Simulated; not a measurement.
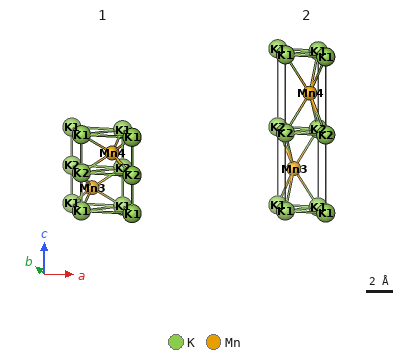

Two geometries of solid KMn (built on the nickel arsenide_194 type) (coarse preliminary run), drawn at one scale. One is the start of a relaxation, the other its converged end. A ball-and-stick model of the cell of the calculation, seen slightly off an axis.

The calculation used DFT PBE, scalar-relativistic, plane waves, PAW. Settings: plane-wave cutoff 420 eV; k-point mesh 6 × 6 × 4; occupations gaussian; smearing width 0.1 eV; collinear spin; cell and atoms relaxed; force threshold 0.04 eV/Å; at most 70 steps.

> Which geometry has the lower energy?

Structure 2 is the relaxed one. Case: nickel arsenide type (P6_3/mmc, No. 194). The energy falls by 965 meV per atom in 26 accepted moves (30 points after the start). All forces vanish by symmetry, so only the cell relaxes. Pressure: 15.41 GPa at the start and 0.06 GPa at the end. The SCF was repeated 4 times at an unchanged geometry on a basis and grid sized afresh for the cell, which shifted the energy by 53.0 meV per atom at most. No atom moves by more than 0.005 Å relative to the cell. The drawn cell changes as follows: a = b 4.199 → 3.343 Å (−20.4 %), c 5.998 → 12.285 Å (+104.8 %); the volume changes by +29.8 %. Some distances before and after: K1–K2 2.999 → 6.143 Å, K1–K1 4.199 → 3.343 Å, Mn3–Mn3 4.199 → 3.343 Å, K1–Mn3 2.851 → 3.627 Å. Bonds break: K1–K2 (3.00 → 6.14 Å). Among the angles between lasting bonds that change: K1–Mn3–K2 63.5° → 115.7°, K1–Mn3–K2 129.7° → 149.1°. The space group stays P6_3/mmc (No. 194). The run took 5.9 min on 1 thread of Intel(R) Xeon(R) CPU @ 2.80GHz (Skylake/Cascade Lake), on a shared host, peak memory 0.58 GiB.
